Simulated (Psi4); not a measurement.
# Polarizability calculation, with input and output: C₂H₇Si

System: C₂H₇Si, multiplicity 2, SMILES C[SiH]C.
Method: B3LYP/def2-TZVP, UKS (Psi4 1.11).

The geometry comes from this level: PBE0-D4/def2-TZVP.

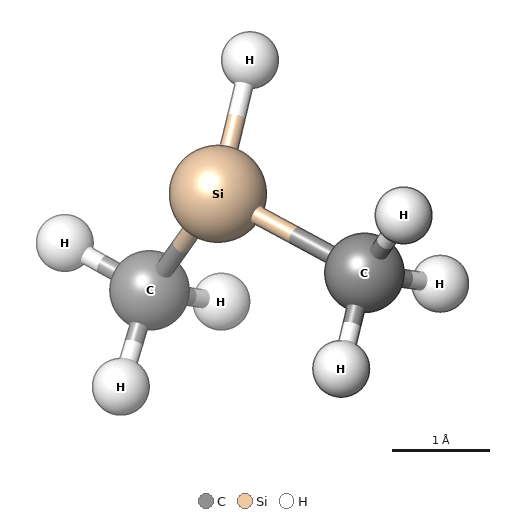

*The input geometry (ball-and-stick view, seen at a tilt).*

The input (job.inp):
```
memory 1.6 GB

molecule geom {
  0 2
  C     -2.01312524     1.37761034    -1.65577803
  Si     1.09509629     1.27821075     0.04969980
  C      1.40784596    -1.63140056     2.05375435
  H     -2.21797155    -0.27155364    -2.88939124
  H     -2.16449230     3.07137187    -2.82419569
  H     -3.58877888     1.37553165    -0.32200933
  H      3.22595147     1.42107405    -1.79939722
  H     -0.08220309    -1.71020214     3.48049758
  H      3.22784119    -1.67165173     3.02469564
  H      1.26668342    -3.33536661     0.88741539
  units bohr
  symmetry c1
}

set basis def2-TZVP
set reference uks
set puream true
set scf_type pk
set dft_radial_points 99
set dft_spherical_points 590
set d_convergence 0.01
set e_convergence 0.01
set maxiter 100

result, w = properties("b3lyp", properties=['dipole_polarizabilities'], return_wfn=True)
print_variables()
```

Machine: 1 thread of Intel Xeon @ 2.60GHz (Ice Lake), 24 GiB of memory available, shared host.

Launched with:
```bash
psi4 job.inp job.out -n 1
```

The program's output:
```
Psi4 1.11 release

   => Loading Basis Set <=

    Name: DEF2-TZVP
    Role: ORBITAL
    Keyword: BASIS

         ---------------------------------------------------------
                                   SCF
                              UKS Reference
                        1 Threads,   1525 MiB Core
         ---------------------------------------------------------

  ==> Geometry <==

    Molecular point group: c1
    Full point group: C1

    Geometry (in Bohr), charge = 0, multiplicity = 2:

       Center              X                  Y                   Z               Mass
    ------------   -----------------  -----------------  -----------------  -----------------
         C           -2.403398621383     0.842552771819    -1.752680487103    12.000000000000
         SI           0.704822908617     0.743153181819    -0.047202657103    27.976926534650
         C            1.017572578617    -2.166458128181     1.956851892897    12.000000000000
         H           -2.608244931383    -0.806611208181    -2.986293697103     1.007825032230
         H           -2.554765681383     2.536314301819    -2.921098147103     1.007825032230
         H           -3.979052261383     0.840474081819    -0.418911787103     1.007825032230
         H            2.835678088617     0.886016481819    -1.896299677103     1.007825032230
         H           -0.472476471383    -2.245259708181     3.383595122897     1.007825032230
         H            2.837567808617    -2.206709298181     2.927793182897     1.007825032230
         H            0.876410038617    -3.870424178181     0.790512932897     1.007825032230

  Running in c1 symmetry.

  Rotational constants: A =      0.63577  B =      0.19919  C =      0.16459 [cm^-1]
  Rotational constants: A =  19059.79122  B =   5971.48365  C =   4934.15701 [MHz]
  Nuclear repulsion =  105.428084918685201

  Charge       = 0
  Multiplicity = 2
  Electrons    = 33
  Nalpha       = 17
  Nbeta        = 16

  ==> Algorithm <==

  SCF Algorithm Type is PK.
  DIIS enabled.
  MOM disabled.
  Fractional occupation disabled.
  Guess Type is SAD.
  Energy threshold   = 1.00e-02
  Density threshold  = 1.00e-02
  Integral threshold = 1.00e-12

  ==> Primary Basis <==

  Basis Set: DEF2-TZVP
    Blend: DEF2-TZVP
    Number of shells: 63
    Number of basis functions: 141
    Number of Cartesian functions: 156
    Spherical Harmonics?: true
    Max angular momentum: 3

  ==> DFT Potential <==

   => LibXC <=

    Version 7.1.2

   => Composite Functional: B3LYP <=

    B3LYP Hyb-GGA Exchange-Correlation Functional

    Deriv               =              1
    GGA                 =           TRUE
    Meta                =          FALSE

    Exchange Hybrid     =           TRUE
    MP2 Hybrid          =          FALSE

   => Exchange Functionals <=

    0.0800   Slater exchange
    0.7200         Becke 88

   => Exact (HF) Exchange <=

    0.2000               HF

   => Correlation Functionals <=

    0.1900   Vosko, Wilk & Nusair (VWN5_RPA)
    0.8100   Lee, Yang & Parr

   => LibXC Density Thresholds  <==

    XC_HYB_GGA_XC_B3LYP:  1.00E-15

   => Molecular Quadrature <=

    Radial Scheme          =       TREUTLER
    Pruning Scheme         =           NONE
    Nuclear Scheme         =       TREUTLER

    Blocking Scheme        =         OCTREE
    BS radius alpha        =              1
    Pruning alpha          =              1
    Radial Points          =             99
    Spherical Points       =            590
    Total Points           =         554489
    Total Blocks           =           3913
    Max Points             =            256
    Max Functions          =            139
    Weights Tolerance      =       1.00E-15

  ==> Integral Setup <==

  Using in-core PK algorithm.
   Calculation information:
      Number of atoms:                  10
      Number of AO shells:              63
      Number of primitives:            109
      Number of atomic orbitals:       156
      Number of basis functions:       141

      Integral cutoff                 1.00e-12
      Number of threads:                 1

  Performing in-core PK
  Using 100230132 doubles for integral storage.
  We computed 1851346 shell quartets total.
  Whereas there are 2033136 unique shell quartets.

  ==> DiskJK: Disk-Based J/K Matrices <==

    J tasked:                  Yes
    K tasked:                  Yes
    wK tasked:                  No
    Memory [MiB]:             1029
    Schwarz Cutoff:          1E-12

  Cached 6.3% of DFT collocation blocks in 0.106 [GiB].

  Minimum eigenvalue in the overlap matrix is 9.0586213082E-04.
  Reciprocal condition number of the overlap matrix is 1.2451090563E-04.
    Using symmetric orthogonalization.

  ==> Pre-Iterations <==

  SCF Guess: Superposition of Atomic Densities via on-the-fly atomic UHF (no occupation information).

   -------------------------
    Irrep   Nso     Nmo
   -------------------------
     A        141     141
   -------------------------
    Total     141     141
   -------------------------

  ==> Iterations <==

                        Total Energy        Delta E     RMS |[F,P]|

   @UKS iter SAD:  -369.25339444385986   -3.69253e+02   0.00000e+00
   @UKS iter   1:  -369.40531472823722   -1.51920e-01   7.57870e-03 ADIIS/DIIS
   @UKS iter   2:  -369.04761065406649    3.57704e-01   8.59848e-03 ADIIS/DIIS
   @UKS iter   3:  -369.94197633443008   -8.94366e-01   7.42977e-04 ADIIS/DIIS
   @UKS iter   4:  -369.94809087322261   -6.11454e-03   1.99147e-04 ADIIS/DIIS
  Energy and wave function converged.

  ==> Post-Iterations <==

   Electrons on quadrature grid:
      Nalpha   =   17.0000023733 ; deviation = 2.373e-06
      Nbeta    =   16.0000014333 ; deviation = 1.433e-06
      Ntotal   =   33.0000038067 ; deviation = 3.807e-06

   @Spin Contamination Metric:   1.567536299E-03
   @S^2 Expected:                7.500000000E-01
   @S^2 Observed:                7.515675363E-01
   @S   Expected:                5.000000000E-01
   @S   Observed:                5.000000000E-01

    Orbital Energies [Eh]
    ---------------------

    Alpha Occupied:

       1A    -66.099959     2A    -10.157222     3A    -10.157213
       4A     -5.261036     5A     -3.623328     6A     -3.617479
       7A     -3.616935     8A     -0.712707     9A     -0.688129
      10A     -0.484483    11A     -0.419624    12A     -0.417430
      13A     -0.402337    14A     -0.401184    15A     -0.325052
      16A     -0.318347    17A     -0.191430

    Alpha Virtual:

      18A      0.028880    19A      0.031548    20A      0.069438
      21A      0.080767    22A      0.089555    23A      0.100919
      24A      0.116124    25A      0.118196    26A      0.120489
      27A      0.168793    28A      0.188055    29A      0.198894
      30A      0.198917    31A      0.209729    32A      0.213815
      33A      0.258761    34A      0.284025    35A      0.300262
      36A      0.310722    37A      0.312325    38A      0.336951
      39A      0.386808    40A      0.398352    41A      0.431714
      42A      0.449661    43A      0.453876    44A      0.456764
      45A      0.474345    46A      0.493393    47A      0.569394
      48A      0.573101    49A      0.586709    50A      0.641650
      51A      0.724023    52A      0.751251    53A      0.791862
      54A      0.863044    55A      0.865231    56A      0.900420
      57A      0.909751    58A      0.942428    59A      0.959292
      60A      0.982258    61A      1.002569    62A      1.038549
      63A      1.046537    64A      1.099782    65A      1.128731
      66A      1.156034    67A      1.194797    68A      1.236697
      69A      1.309584    70A      1.332303    71A      1.357050
      72A      1.375358    73A      1.375828    74A      1.475626
      75A      1.491385    76A      1.530170    77A      1.530371
      78A      1.548141    79A      1.551470    80A      1.582988
      81A      1.586784    82A      1.607653    83A      1.635956
      84A      1.824767    85A      1.860680    86A      1.890444
      87A      1.899912    88A      1.987395    89A      1.996260
      90A      2.014399    91A      2.023933    92A      2.079919
      93A      2.093184    94A      2.197157    95A      2.223222
      96A      2.283102    97A      2.345211    98A      2.348917
      99A      2.362156   100A      2.374008   101A      2.421404
     102A      2.433798   103A      2.520705   104A      2.560178
     105A      2.572448   106A      2.580025   107A      2.587602
     108A      2.690321   109A      2.775151   110A      2.841753
     111A      2.873991   112A      3.077593   113A      3.082652
     114A      3.143037   115A      3.160966   116A      3.217938
     117A      3.247451   118A      3.267088   119A      3.311942
     120A      3.327769   121A      3.332893   122A      3.356107
     123A      3.413664   124A      3.515408   125A      3.531883
     126A      3.563361   127A      3.565948   128A      3.568370
     129A      3.630951   130A      4.209744   131A      4.218895
     132A      4.229617   133A      4.247766   134A      4.357674
     135A      4.373352   136A      6.088323   137A      6.306678
     138A      6.533668   139A     11.169795   140A     22.148974
     141A     22.179056

    Beta Occupied:

       1A    -66.096362     2A    -10.156604     3A    -10.156594
       4A     -5.256988     5A     -3.615010     6A     -3.614455
       7A     -3.612844     8A     -0.708686     9A     -0.685899
      10A     -0.467790    11A     -0.417280    12A     -0.412358
      13A     -0.400488    14A     -0.398286    15A     -0.319055
      16A     -0.313546

    Beta Virtual:

      17A     -0.077864    18A      0.032300    19A      0.037534
      20A      0.075360    21A      0.090822    22A      0.094902
      23A      0.105539    24A      0.118374    25A      0.120383
      26A      0.127401    27A      0.177098    28A      0.195436
      29A      0.201814    30A      0.207823    31A      0.216183
      32A      0.225561    33A      0.263245    34A      0.289780
      35A      0.308060    36A      0.313530    37A      0.331578
      38A      0.350414    39A      0.394029    40A      0.406741
      41A      0.432417    42A      0.455595    43A      0.458173
      44A      0.461245    45A      0.478056    46A      0.497883
      47A      0.574655    48A      0.580345    49A      0.594240
      50A      0.643882    51A      0.728003    52A      0.758649
      53A      0.807243    54A      0.868738    55A      0.873534
      56A      0.906391    57A      0.916952    58A      0.951944
      59A      0.965445    60A      0.983980    61A      1.016531
      62A      1.052025    63A      1.056456    64A      1.120484
      65A      1.143845    66A      1.169481    67A      1.224819
      68A      1.246831    69A      1.327468    70A      1.341738
      71A      1.370383    72A      1.385435    73A      1.392968
      74A      1.477875    75A      1.492195    76A      1.531989
      77A      1.532044    78A      1.551416    79A      1.555492
      80A      1.585423    81A      1.597128    82A      1.609944
      83A      1.642625    84A      1.828860    85A      1.863485
      86A      1.895523    87A      1.910196    88A      1.993136
      89A      1.998812    90A      2.016812    91A      2.025663
      92A      2.082423    93A      2.095841    94A      2.199749
      95A      2.227100    96A      2.288140    97A      2.349075
      98A      2.353146    99A      2.363762   100A      2.376606
     101A      2.425837   102A      2.439487   103A      2.523449
     104A      2.562063   105A      2.574209   106A      2.581805
     107A      2.590058   108A      2.694308   109A      2.780609
     110A      2.843692   111A      2.876508   112A      3.079119
     113A      3.084057   114A      3.145020   115A      3.162946
     116A      3.220465   117A      3.249623   118A      3.269104
     119A      3.313878   120A      3.330294   121A      3.334415
     122A      3.358739   123A      3.415556   124A      3.517065
     125A      3.533929   126A      3.565076   127A      3.567590
     128A      3.570474   129A      3.632750   130A      4.212406
     131A      4.221104   132A      4.230730   133A      4.248744
     134A      4.359183   135A      4.374816   136A      6.107784
     137A      6.313854   138A      6.538958   139A     11.177712
     140A     22.149722   141A     22.179810

    Final Occupation by Irrep:
              A
    DOCC [    16 ]
    SOCC [     1 ]
    NA   [    17 ]
    NB   [    16 ]

  @UKS Final Energy:  -369.94809087322261

   => Energetics <=

    Nuclear Repulsion Energy =            105.4280849186852009
    One-Electron Energy =                -717.3973093365492559
    Two-Electron Energy =                 269.8124790056990605
    DFT Exchange-Correlation Energy =     -27.7913454610575776
    Empirical Dispersion Energy =           0.0000000000000000
    VV10 Nonlocal Energy =                  0.0000000000000000
    Total Energy =                       -369.9480908732226112

  UHF NO Occupations:
  HONO-2 :   15  A 1.9999065
  HONO-1 :   16  A 1.9994517
  HONO-0 :   17  A 1.0000000
  LUNO+0 :   18  A 0.0005483
  LUNO+1 :   19  A 0.0000935
  LUNO+2 :   20  A 0.0000868
  LUNO+3 :   21  A 0.0000350

Computation Completed

Properties will be evaluated at   0.000000,   0.000000,   0.000000 [a0]

Properties computed using the B3LYP density matrix

 Multipole Moments:

 ------------------------------------------------------------------------------------
     Multipole            Electronic (a.u.)      Nuclear  (a.u.)        Total (a.u.)
 ------------------------------------------------------------------------------------

 L = 1.  Multiply by 2.5417464519 to convert [e a0] to [Debye]
 Dipole X            :          1.2865210           -1.5123189           -0.2257979
 Dipole Y            :          2.1816902           -2.4054871           -0.2237970
 Dipole Z            :          0.5831530           -0.5565108            0.0266422
 Magnitude           :                                                    0.3190291

 ------------------------------------------------------------------------------------

         ---------------------------------------------------------
                       CPSCF Linear Response Solver
         ---------------------------------------------------------

   ==> Requested Responses <==

    Dipole polarizabilities

   ==> Coupled-Perturbed UKS Solver <==

    Maxiter             =         100
    Convergence         =   1.000E-06
    Number of equations =           6
   -----------------------------------------------------
     Iter   Residual RMS      Max RMS  Remain  Time [s]
   -----------------------------------------------------
    Guess      2.551e+00    2.568e+00       3        18
        1      7.542e-01    7.684e-01       3        36
        2      2.782e-01    2.852e-01       3        54
        3      7.561e-02    7.847e-02       3        73
        4      2.277e-02    2.501e-02       3        92
        5      8.583e-03    9.792e-03       3       111
        6      3.253e-03    3.653e-03       3       129
        7      8.649e-04    1.013e-03       3       148
        8      2.745e-04    3.134e-04       3       168
        9      9.064e-05    9.989e-05       3       188
       10      2.304e-05    2.650e-05       3       207
       11      7.643e-06    9.434e-06       3       227
       12      1.869e-06    2.150e-06       3       247
       13      4.854e-07    6.006e-07       0       267
   -----------------------------------------------------

    Solver has converged.

   ==> Response Properties <==

    => Dipole polarizabilities <=

              X          Y          Z
    ----- ---------- ---------- ----------
      X     57.02814   -1.31068    3.50845
      Y     -1.31068   52.32971   -6.62464
      Z      3.50846   -6.62464   53.37673

	total time  =        302 seconds =       5.03 minutes

  Variable Map:
  ----------------------------------------------------------------------------
  "CURRENT ENERGY"              =>    -369.948090873223
  "CURRENT REFERENCE ENERGY"    =>    -369.948090873223
  "DD SOLVATION ENERGY"         =>       0.000000000000
  "DFT FUNCTIONAL TOTAL ENERGY" =>    -369.948090873223
  "DFT TOTAL ENERGY"            =>    -369.948090873223
  "DFT VV10 ENERGY"             =>       0.000000000000
  "DFT XC ENERGY"               =>     -27.791345461058
  "DIPOLE POLARIZABILITY XX"    =>      57.028140304138
  "DIPOLE POLARIZABILITY XY"    =>      -1.310678367613
  "DIPOLE POLARIZABILITY XZ"    =>       3.508452099833
  "DIPOLE POLARIZABILITY YX"    =>      -1.310682915702
  "DIPOLE POLARIZABILITY YY"    =>      52.329705026671
  "DIPOLE POLARIZABILITY YZ"    =>      -6.624643248739
  "DIPOLE POLARIZABILITY ZX"    =>       3.508455305414
  "DIPOLE POLARIZABILITY ZY"    =>      -6.624639807734
  "DIPOLE POLARIZABILITY ZZ"    =>      53.376730483892
  "GRID ELECTRONS ALPHA"        =>      17.000002373326
  "GRID ELECTRONS BETA"         =>      16.000001433342
  "GRID ELECTRONS TOTAL"        =>      33.000003806668
  "NUCLEAR REPULSION ENERGY"    =>     105.428084918685
  "ONE-ELECTRON ENERGY"         =>    -717.397309336549
  "PCM POLARIZATION ENERGY"     =>       0.000000000000
  "PE ENERGY"                   =>       0.000000000000
  "SCF ITERATION ENERGY"        =>    -369.948090873223
  "SCF ITERATIONS"              =>       4.000000000000
  "SCF TOTAL ENERGY"            =>    -369.948090873223
  "TWO-ELECTRON ENERGY"         =>     269.812479005699
  "XC GRID RADIAL POINTS"       =>      99.000000000000
  "XC GRID SPHERICAL POINTS"    =>     590.000000000000
  "XC GRID TOTAL POINTS"        =>  554489.000000000000

  Array Variable Map:
  ----------------------------------------------------------------------------
  "B3LYP DIPOLE"                =>      -0.225797920193 ... 0.026642175065 1 by 3
  "SCF DIPOLE"                  =>      -0.225797920193 ... 0.026642175065 1 by 3
  "SCF TOTAL ENERGIES"          =>    -369.253394443860 ... -369.948090873223 1 by 5

    Psi4 run time: 0:05:02.08
```

Summary:

```tsv
quantity	value
outcome	converged
total energy	−369.948091 hartree
basis functions	141
⟨S²⟩	0.752
dipole moment	0.81 D
wall time	5.1 min
peak memory	1.1 GiB
```

Remarks:

These settings are looser than, or depart from, a standard set-up, so the numbers are not reference values for this system.
